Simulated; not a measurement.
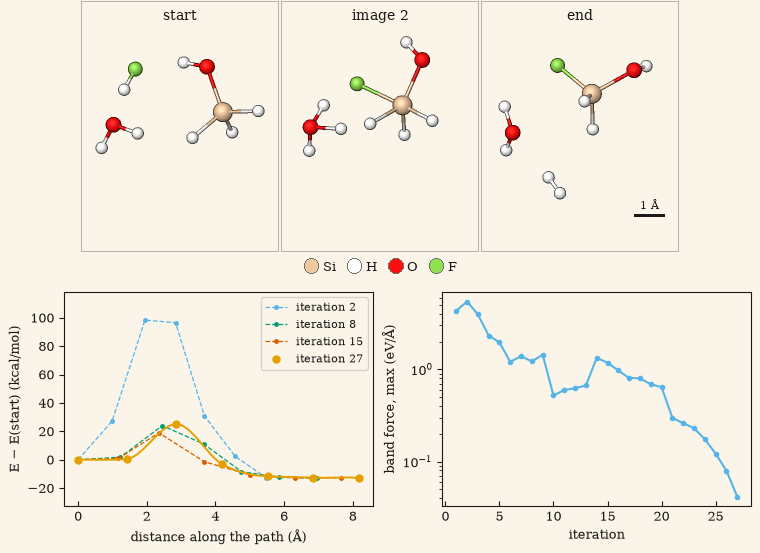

A search for the minimum-energy path of SiH$_{7}$O$_{2}$F by the nudged elastic band. Images are numbered from 0 (start) to 6 (end). The plot follows the band through its iterations. The picture is a ball-and-stick view, seen at a tilt.

Computed with RKS PBE0-D4/def2-SVP. Run with 5 movable images; climbing image.

> How did the profile develop, and is the result final?

The run is converged, with reservations. The band converged in 27 iterations. The largest component of the band force went from 4.3 to 0.042 eV/Å. The climbing image converged on the top of the path. The largest force component is 0.48 eV/Å at the start and 0.77 eV/Å at the end; unless such forces sit on atoms held in place, that end is no minimum, and the barrier measured from it can be far off. The first iteration put the highest image at 147.8 kcal/mol. The energy climbs by 25.1 kcal/mol to image 2 and then falls by 37.9 kcal/mol, so the end point sits at −12.8 kcal/mol.

Run time: the run behind this (11 atoms in its input) took 90 s of wall time on 4 threads of Intel Xeon 6975P-C. Launch command: `dft run in.yaml --threads 4 --pin off --events-out ev --progress --plain --max-ram 9574MiB`. The host was shared, and the program was a development build.
